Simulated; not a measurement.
Single-point calculation, with input and output: Si₂₄O₄₇ (part 1 of 2)

System: Si₂₄O₄₇ (defect cell, 71 atoms in the cell).
Method: DFT, HSE06, PAW, plane waves (unnamed code).

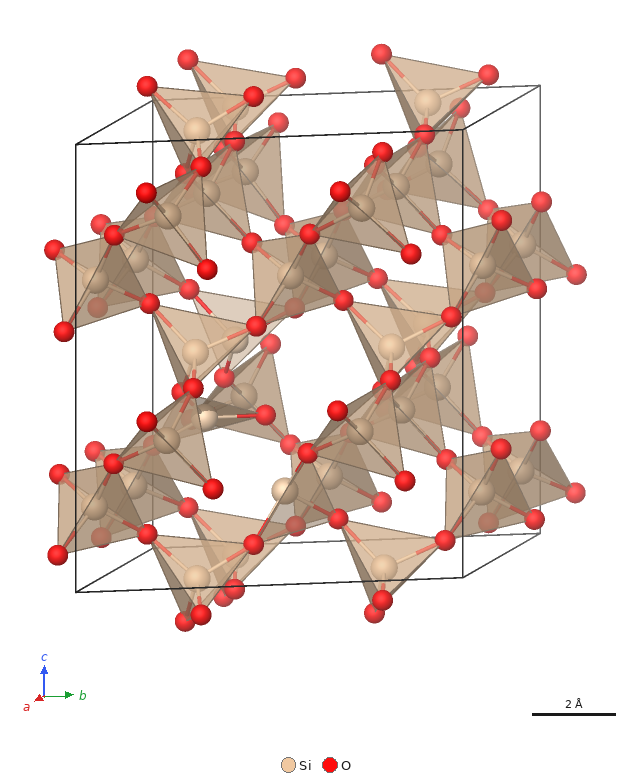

The structure (polyhedral view of the cell of the calculation, seen slightly off an axis; polyhedra are completed across the faces of the cell). An atom can appear more than once, as a periodic image.

Input:
```yaml
crystal:
  lattice:
    - [9.901639, 0.000000, 0.000000]
    - [-4.950819, 8.575071, 0.000000]
    - [0.000000, 0.000000, 10.885880]
  atoms:
    - { symbol: Si, position: [0.235656, 0.997651, 0.162618] }
    - { symbol: Si, position: [0.234673, 0.001849, 0.667479] }
    - { symbol: Si, position: [0.233052, 0.502560, 0.167124] }
    - { symbol: Si, position: [0.243323, 0.491630, 0.660318] }
    - { symbol: Si, position: [0.737698, 0.996259, 0.165288] }
    - { symbol: Si, position: [0.736301, 0.998595, 0.671161] }
    - { symbol: Si, position: [0.715235, 0.483879, 0.182198] }
    - { symbol: Si, position: [0.735682, 0.502391, 0.664447] }
    - { symbol: Si, position: [0.001100, 0.235618, 0.331559] }
    - { symbol: Si, position: [0.000464, 0.238697, 0.832773] }
    - { symbol: Si, position: [0.998695, 0.734213, 0.334890] }
    - { symbol: Si, position: [0.999734, 0.738635, 0.833503] }
    - { symbol: Si, position: [0.499698, 0.232802, 0.333742] }
    - { symbol: Si, position: [0.500061, 0.238902, 0.833283] }
    - { symbol: Si, position: [0.499702, 0.742302, 0.333144] }
    - { symbol: Si, position: [0.499999, 0.728098, 0.833170] }
    - { symbol: Si, position: [0.264290, 0.266449, 0.001962] }
    - { symbol: Si, position: [0.284713, 0.268987, 0.484131] }
    - { symbol: Si, position: [0.263796, 0.762485, 0.995344] }
    - { symbol: Si, position: [0.262089, 0.758768, 0.501386] }
    - { symbol: Si, position: [0.765432, 0.266704, 0.998752] }
    - { symbol: Si, position: [0.764546, 0.262194, 0.504047] }
    - { symbol: Si, position: [0.756913, 0.748297, 0.006142] }
    - { symbol: Si, position: [0.766573, 0.769413, 0.499155] }
    - { symbol: O, position: [0.206246, 0.131704, 0.106549] }
    - { symbol: O, position: [0.221171, 0.137596, 0.595223] }
    - { symbol: O, position: [0.199935, 0.630314, 0.101830] }
    - { symbol: O, position: [0.208244, 0.621279, 0.602054] }
    - { symbol: O, position: [0.714069, 0.127694, 0.097537] }
    - { symbol: O, position: [0.707326, 0.132314, 0.611676] }
    - { symbol: O, position: [0.687419, 0.615255, 0.112971] }
    - { symbol: O, position: [0.704106, 0.632127, 0.601821] }
    - { symbol: O, position: [0.377232, 0.076047, 0.264084] }
    - { symbol: O, position: [0.366892, 0.076970, 0.773873] }
    - { symbol: O, position: [0.362231, 0.582245, 0.274591] }
    - { symbol: O, position: [0.368622, 0.566085, 0.771821] }
    - { symbol: O, position: [0.869289, 0.072543, 0.272037] }
    - { symbol: O, position: [0.862619, 0.072877, 0.781586] }
    - { symbol: O, position: [0.861051, 0.572566, 0.278283] }
    - { symbol: O, position: [0.870330, 0.579222, 0.768132] }
    - { symbol: O, position: [0.426144, 0.296285, 0.940717] }
    - { symbol: O, position: [0.427801, 0.801168, 0.440600] }
    - { symbol: O, position: [0.425761, 0.786723, 0.939188] }
    - { symbol: O, position: [0.921928, 0.288368, 0.438368] }
    - { symbol: O, position: [0.929999, 0.310019, 0.932742] }
    - { symbol: O, position: [0.929324, 0.798748, 0.440233] }
    - { symbol: O, position: [0.920684, 0.776847, 0.949014] }
    - { symbol: O, position: [0.139173, 0.212012, 0.387865] }
    - { symbol: O, position: [0.129871, 0.208534, 0.898006] }
    - { symbol: O, position: [0.129713, 0.702309, 0.395182] }
    - { symbol: O, position: [0.137330, 0.710592, 0.885044] }
    - { symbol: O, position: [0.622781, 0.198907, 0.402748] }
    - { symbol: O, position: [0.633146, 0.209785, 0.892397] }
    - { symbol: O, position: [0.637276, 0.719995, 0.391783] }
    - { symbol: O, position: [0.631696, 0.698169, 0.894697] }
    - { symbol: O, position: [0.070109, 0.368991, 0.225771] }
    - { symbol: O, position: [0.079579, 0.355858, 0.717185] }
    - { symbol: O, position: [0.078259, 0.866236, 0.228138] }
    - { symbol: O, position: [0.070245, 0.880181, 0.733386] }
    - { symbol: O, position: [0.499392, 0.390393, 0.333660] }
    - { symbol: O, position: [0.574135, 0.370417, 0.726042] }
    - { symbol: O, position: [0.571581, 0.872898, 0.225557] }
    - { symbol: O, position: [0.574093, 0.860752, 0.726954] }
    - { symbol: O, position: [0.295298, 0.427703, 0.064340] }
    - { symbol: O, position: [0.312501, 0.428471, 0.552863] }
    - { symbol: O, position: [0.293306, 0.925266, 0.055083] }
    - { symbol: O, position: [0.285797, 0.914446, 0.568234] }
    - { symbol: O, position: [0.778869, 0.415528, 0.071579] }
    - { symbol: O, position: [0.793791, 0.425633, 0.559974] }
    - { symbol: O, position: [0.792616, 0.912608, 0.065547] }
    - { symbol: O, position: [0.800125, 0.930331, 0.564621] }
  symmetry: { detect: false }
kpoints:
  mp_grid: { grid: [1, 1, 1], shift: [0.25, 0.25, 0.25] }
hamiltonian:
  xc: hse06
scf:
  occupations: { method: fermi_dirac, width: 0.01 }
output:
  forces: true
  eigenvalues: true
  populations: true
  eigenstates: { kpoints: [[0.25, 0.25, 0.25]], e_range: [-6.0, 6.0], localisation: true }
  write_density: true
  write_potential: true
  elf: true
  volumetric_format: npy
```

Hardware: 1 × NVIDIA H100 80GB HBM3, 4 threads of AMD EPYC, 45 GiB of memory available, shared host.

Command:
```bash
dft run in.yaml --threads 4 --pin off --max-ram 42750MiB --runs-dir r --events-out ev --progress --plain --backend cuda --devices 0, --max-vram 37GiB
```

Output:
```
Pseudopotentials: kind: paw
Functional definition: HSE06
  parameter a = 0.25
  parameter omega = 0.11/bohr
  exchange = pbe_x - a*pbe_x_sr(omega) + a*exact_x_sr(omega)
  correlation = pbe_c
Crystal: 71 atoms, lattice volume = 924.290 Å³
Basis set: ecut = 420 eV, 18049 PW (Γ), exchange–correlation on 144×144×150 points (8 copies of the dense FFT grid, shifted against one another)
Bands: 260, of which v1, the nominal top of the filled ones, is band 189 counted from 1 (188 counted from 0)
Symmetry: 1 space group operations
k-points: 1
Non-local potential: Si, projectors of the file, l = 0: 2, l = 1: 2, l = 2: 2
Non-local potential: O, projectors of the file, l = 0: 2, l = 1: 2, l = 2: 1
PAW form: soft (Blöchl's): semilocal exchange-correlation on the pseudo side does not see the compensation charge
PAW frozen core: Si, regenerated for the run's functional, and the local potential with it (the file was generated under x = pbe(κ = 0.804, μ = 0.2195149727645171), c = pbe(β = 0.06672455060314922))
PAW frozen core: O, regenerated for the run's functional, and the local potential with it (the file was generated under x = pbe(κ = 0.804, μ = 0.2195149727645171), c = pbe(β = 0.06672455060314922))
PAW one-centre angular grid: Si, 110 points (default); XC on 64 Gauss nodes
PAW one-centre angular grid: O, 110 points (default); XC on 96 Gauss nodes
Initial density: superposition of atomic densities (neutral atoms: chi_scale 0, normalization atom), corrected by the library's trained network
Initial wavefunctions: pseudopotential atomic-orbital guess
Functional: x = pbe(κ = 0.804, μ = 0.2195149727645171), c = pbe(β = 0.06672455060314922), warm-up for x = pbe(κ = 0.804, μ = 0.2195149727645171) + 0.25 (exact − pbe) at short range (hse, ω = 0.20786987370883472 Å⁻¹), c = pbe(β = 0.06672455060314922); HSE06 as pw.x's `hse` composes it (authors' and Libxc's form: `xc: wpbeh`)
SCF iter   1: F=—  HF=-42002.847452 eV  |F-HF|=—  |Δ(HF+E_count)|=         —  Δρ=4.79e-3  dr2=1.72e-1  ethr=1.77e-3  ⟨swp⟩=14.0  Hψ=1532  notcnv=0
preconditioner: auto → none  [insulator: Δε(μ)=1.634 eV  Ē_g=16.510 eV  σ=0.010 eV  W_gap=1.00  n_scr=212 (ndim 8)  ℏωp=23.7 eV  f_vac=0.114  D(μ)=0.00/eV (n_scr^D=0)]
SCF iter   2: F=—  HF=-42002.857920 eV  |F-HF|=—  |Δ(HF+E_count)|=   1.05e-2  Δρ=4.09e-3  dr2=1.45e-1  ethr=4.56e-5  ⟨swp⟩=9.0  Hψ=899  notcnv=0  defer=6
iter 3 solved again at ethr=3.01e-6 eV; its pass at ethr=3.84e-5 eV (dr2=1.14e-2 eV) is discarded
SCF iter   3: F=—  HF=-42002.830886 eV  |F-HF|=—  |Δ(HF+E_count)|=   2.70e-2  Δρ=1.58e-3  dr2=1.14e-2  ethr=3.01e-6  ⟨swp⟩=6.0  Hψ=1213  notcnv=0  defer=7
SCF iter   4: F=—  HF=-42002.831910 eV  |F-HF|=—  |Δ(HF+E_count)|=   1.02e-3  Δρ=5.54e-4  dr2=1.59e-3  ethr=3.01e-6  ⟨swp⟩=8.0  Hψ=641  notcnv=0  defer=2
SCF iter   5: F=—  HF=-42002.832554 eV  |F-HF|=—  |Δ(HF+E_count)|=   6.43e-4  Δρ=2.57e-4  dr2=1.57e-3  ethr=4.20e-7  ⟨swp⟩=7.0  Hψ=665  notcnv=0  defer=3
SCF iter   6: F=-42002.832385 eV  HF=-42002.832418 eV  |F-HF|=3.31e-5  |Δ(HF+E_count)|=   1.35e-4  Δρ=9.22e-5  dr2=1.00e-4  ethr=4.15e-7  ⟨swp⟩=5.0  Hψ=462  notcnv=0  defer=3
SCF 1 stopped early in 6 iterations: F = -42002.832385 eV  dr2 = 1.00e-4
  greatest PAW one-centre occupation: 0.889 electrons in one spin orbital (limit 2), on the O atom at site 59 (counted from 0), in its partial waves of l = 0
Initial density: handed on by an earlier stage of this run
Initial wavefunctions: those handed on with the density
Functional: x = pbe(κ = 0.804, μ = 0.2195149727645171) + 0.25 (exact − pbe) at short range (hse, ω = 0.20786987370883472 Å⁻¹), c = pbe(β = 0.06672455060314922); HSE06 as pw.x's `hse` composes it (authors' and Libxc's form: `xc: wpbeh`)
Exchange kernel: α = 0.2500, screened, ω = 0.2079 Å⁻¹, Wigner–Seitz truncation, v(0) = 895.0449 eV·Å³, q-mesh 1×1×1, nearest image of the exchange supercell L = 9.90 Å, pair-density grid 45×45×54, without the augmentation charges, whose exchange is taken in its separable form (sized by the pseudopotential files, 60×60×75 at the most)
Frozen-core exchange: fock
SCF iter   1: F=—  HF=-42010.337726 eV  |F-HF|=—  |Δ(HF+E_count)|=         —  Δρ=6.94e-3  dr2=3.49e-1  ethr=2.66e-7  ⟨swp⟩=18.0  Hψ=1594  notcnv=0
preconditioner: auto → none  [insulator: Δε(μ)=2.192 eV  Ē_g=19.021 eV  σ=0.010 eV  W_gap=1.00  n_scr=212 (ndim 8)  ℏωp=23.7 eV  f_vac=0.112  D(μ)=0.00/eV (n_scr^D=0)]
SCF iter   2: F=—  HF=-42010.222927 eV  |F-HF|=—  |Δ(HF+E_count)|=   1.15e-1  Δρ=3.87e-3  dr2=5.64e-2  ethr=2.66e-7  ⟨swp⟩=6.0  Hψ=1208  notcnv=0
SCF iter   3: F=—  HF=-42010.337265 eV  |F-HF|=—  |Δ(HF+E_count)|=   1.14e-1  Δρ=1.70e-3  dr2=2.62e-2  ethr=2.66e-7  ⟨swp⟩=7.0  Hψ=1113  notcnv=0
SCF iter   4: F=—  HF=-42010.330508 eV  |F-HF|=—  |Δ(HF+E_count)|=   6.76e-3  Δρ=5.73e-4  dr2=8.15e-3  ethr=2.66e-7  ⟨swp⟩=5.0  Hψ=1016  notcnv=0
SCF iter   5: F=—  HF=-42010.329243 eV  |F-HF|=—  |Δ(HF+E_count)|=   1.26e-3  Δρ=2.03e-4  dr2=8.14e-4  ethr=2.66e-7  ⟨swp⟩=5.0  Hψ=696  notcnv=0
SCF iter   6: F=—  HF=-42010.331031 eV  |F-HF|=—  |Δ(HF+E_count)|=   1.79e-3  Δρ=2.76e-4  dr2=8.12e-4  ethr=1.28e-7  ⟨swp⟩=8.0  Hψ=778  notcnv=0  defer=1
SCF iter   7: F=-42010.330820 eV  HF=-42010.330846 eV  |F-HF|=2.61e-5  |Δ(HF+E_count)|=   1.85e-4  Δρ=5.67e-5  dr2=3.72e-5  ethr=1.28e-7  ⟨swp⟩=3.0  Hψ=551  notcnv=0
SCF 2 stopped early in 7 iterations: F = -42010.330820 eV  dr2 = 3.72e-5
  Residual-converged pass: ⟨swp⟩=5.0  Hψ=826  notcnv=0  max |occ|·‖R‖ = 5.4e-6 eV (tolerance 6.7e-6 eV)  dr2=3.78e-5  dr2_onsite=1.80e-6  max |Δocc| = 0.0e0
  greatest PAW one-centre occupation: 0.893 electrons in one spin orbital (limit 2), on the O atom at site 59 (counted from 0), in its partial waves of l = 0
hybrid outer 1: dexx = +1.363e-1 eV, tail = 1.91e-4 eV
SCF iter   1: F=—  HF=-42010.329394 eV  |F-HF|=—  |Δ(HF+E_count)|=         —  Δρ=5.28e-5  dr2=3.48e-5  ethr=2.53e-7  ⟨swp⟩=15.0  Hψ=712  notcnv=0
preconditioner: auto → none  [insulator: Δε(μ)=2.221 eV  Ē_g=18.995 eV  σ=0.010 eV  W_gap=1.00  n_scr=212 (ndim 8)  ℏωp=23.7 eV  f_vac=0.124  D(μ)=0.00/eV (n_scr^D=0)]
SCF iter   2: F=—  HF=-42010.329389 eV  |F-HF|=—  |Δ(HF+E_count)|=   5.29e-6  Δρ=1.60e-5  dr2=3.08e-6  ethr=7.90e-9  ⟨swp⟩=3.0  Hψ=478  notcnv=0
SCF iter   3: F=—  HF=-42010.329395 eV  |F-HF|=—  |Δ(HF+E_count)|=   5.78e-6  Δρ=2.14e-5  dr2=9.58e-6  ethr=2.97e-10  ⟨swp⟩=9.0  Hψ=805  notcnv=0  defer=3
SCF iter   4: F=—  HF=-42010.329394 eV  |F-HF|=—  |Δ(HF+E_count)|=   8.37e-7  Δρ=1.41e-5  dr2=3.79e-6  ethr=2.97e-10  ⟨swp⟩=5.0  Hψ=646  notcnv=0  defer=13
SCF iter   5: F=—  HF=-42010.329393 eV  |F-HF|=—  |Δ(HF+E_count)|=   5.47e-7  Δρ=5.79e-6  dr2=5.16e-7  ethr=2.97e-10  ⟨swp⟩=7.0  Hψ=554  notcnv=0  defer=7
SCF iter   6: F=—  HF=-42010.329394 eV  |F-HF|=—  |Δ(HF+E_count)|=   2.10e-7  Δρ=1.56e-6  dr2=2.61e-8  ethr=6.79e-11  ⟨swp⟩=7.0  Hψ=716  notcnv=0  defer=9
SCF iter   7: F=-42010.329394 eV  HF=-42010.329394 eV  |F-HF|=5.90e-9  |Δ(HF+E_count)|=   1.01e-9  Δρ=7.77e-7  dr2=7.05e-9  ethr=4.97e-12  ⟨swp⟩=6.0  Hψ=551  notcnv=0  defer=11
SCF 3 converged in 7 iterations: F = -42010.329394 eV  dr2 = 7.05e-9
  Residual-converged pass: ⟨swp⟩=3.0  Hψ=450  notcnv=0  max |occ|·‖R‖ = 2.3e-6 eV (tolerance 2.3e-6 eV)  dr2=7.03e-9  dr2_onsite=2.93e-10  max |Δocc| = 0.0e0
```

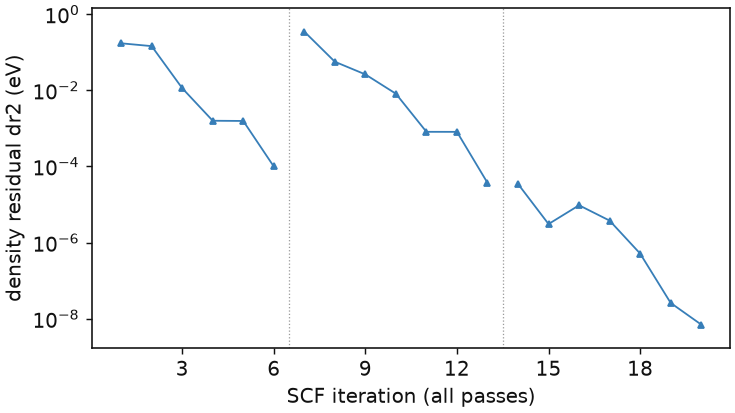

Convergence of the self-consistent field: density residual dr2 against the SCF iteration. The run starts with a semilocal functional; after that each stretch between dotted lines is one SCF of the hybrid functional between two exact rebuilds of the exchange operator by the outer loop. Early passes are stopped at a loose threshold. The passes take 6, 7 and 7 iterations.

Run time: the HSE06 single point behind this (71 atoms in its input) took 19 s on one NVIDIA H100 GPU, with 4 threads of AMD EPYC 7R13. The machine was shared, so the time is rough. The unnamed code was a development build.
